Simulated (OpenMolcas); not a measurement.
SnSiH6O (SMILES [SiH3][O][SnH3]): the HOMO–LUMO gap, rung by rung

SnSiH6O: 9 atoms, total charge 0, spin state singlet. SMILES: `[SiH3][O][SnH3]`. The coordinates come from a PBE0-D4/def2-TZVP relaxation.

Quantity: the HOMO–LUMO gap, in eV. The values are calculated.

```csv
level,kind,program,value (eV),CPU time
HF/def2-SVP (core potential),Hartree–Fock,OpenMolcas,14.29,13 s
BLYP/def2-SVP (core potential),GGA,OpenMolcas,5.36,59 s
revPBE/def2-SVP (core potential),GGA,OpenMolcas,5.45,58 s
M06-L/def2-SVP (core potential),meta-GGA,OpenMolcas,6.30,70 s
TPSS/def2-SVP (core potential),meta-GGA,OpenMolcas,5.74,80 s
r2SCAN/def2-SVP (core potential),meta-GGA,OpenMolcas,6.09,73 s
BHLYP/def2-SVP (core potential),global hybrid,OpenMolcas,9.90,52 s
PBE0/def2-SVP (core potential),global hybrid,OpenMolcas,7.67,52 s
```

The values span 5.36 to 14.29 eV. Orbital gaps aren't excitation energies; they tend to grow with the share of exact exchange. CPU times are rough (shared hosts).

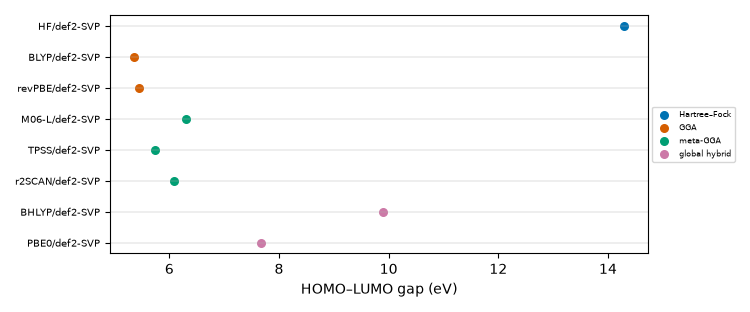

The values of the table, level by level.

Hardware for the timed runs behind this: one thread of Arm Neoverse N1. The machines were shared with other jobs.
